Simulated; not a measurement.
Be$_{3}$ZnSe$_{4}$

Input file:

```
crystal:
  lattice:
    - [3.7476949, 0.0, 0.0]
    - [0.0, 7.5240339, 0.0]
    - [0.0, 0.0, 5.3274729]
  atoms:
    - { symbol: Be, position: [0.0, 0.5, 0.003087] }
    - { symbol: Be, position: [0.5, 0.740088, 0.500172] }
    - { symbol: Be, position: [0.5, 0.259912, 0.500172] }
    - { symbol: Zn, position: [0.0, 0.0, 0.00066] }
    - { symbol: Se, position: [0.0, 0.266996, 0.262832] }
    - { symbol: Se, position: [0.0, 0.733004, 0.262832] }
    - { symbol: Se, position: [0.5, 0.0, 0.709991] }
    - { symbol: Se, position: [0.5, 0.5, 0.760254] }
basis:
  ecutwfc: 420
kpoints:
  mp_grid: { grid: [6, 4, 4] }
hamiltonian:
  xc: pbe
scf:
  occupations: { method: fixed }
output:
  forces: true
  stress: true
  eigenvalues: true
  write_density: true
  write_potential: true
  elf: true
  volumetric_format: npy
relax:
  adjacent_minimum: "off"
  f_tol: 0.001
  max_steps: 60
  cell: { stress_tol: 0.01 }
```

Command:

```sh
dft run input.yaml --threads 4 --pin off --max-ram 8192MiB --backend cpu --events-out ev --progress --plain --runs-dir out
```

Below, planes, directions and counts refer to the conventional cell (a = 3.75 Å, b = 7.52 Å, c = 5.33 Å, α = 90.00°, β = 90.00°, γ = 90.00°).

Space group Pmm2; a structure generated by program, which may or may not match a known phase.

These are results of DFT PBE, scalar-relativistic, plane waves, PAW, not measurements.

Core electrons are frozen (PAW), and the valence fields are smoothed inside the atomic spheres.

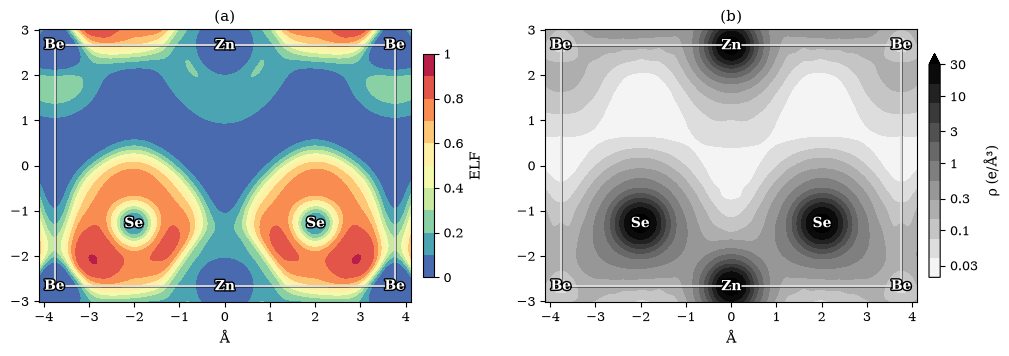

Figure 1. (a) electron localisation function; (b) valence pseudo-density on the (100) plane of the conventional cell.

Describe what can be read from this map.

The plane passes through Be, Zn and Se nuclei.
Be–Se (2.23 Å): ρ at the midpoint is about 0.59 e/Å³; the ELF peaks at about 0.90 between the atoms, as expected for a polar covalent bond.
Zn–Se (2.45 Å): the density is about 0.47 e/Å³ at the midpoint; the ELF is about 0.60 at the midpoint.
Between the atoms the lowest density in this plane is 0.01 e/Å³.

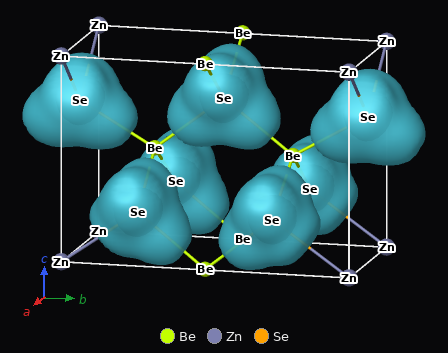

Figure 2. Isosurface of the electron localisation function at 0.7 (cyan), seen at an oblique angle. Only the valence region is drawn (cores and ρ < 0.01 e/Å³ removed). Sticks mark near contacts.

Describe the localisation domains.

The surface consists of four regions wrapped around Se (the valence shell of each), counted in one cell of 8 atoms. Any copies at cell faces, edges or corners count once.


 Zn–Se (2.43 Å): the ELF is about 0.60 at the midpoint.

Metal or insulator at this level of theory?

It is gapped, with a Kohn–Sham gap of 2.5 eV on the k-point mesh (the band edges may lie off the mesh, which would make the gap smaller).

Cost: the PBE cell relaxation behind this (8 atoms in its input) took 31 s (wall time) on 4 threads of Intel Xeon Platinum 8375C (Ice Lake), with a peak memory of 0.66 GiB. The host was shared, so the time is rough. The program was a development build.
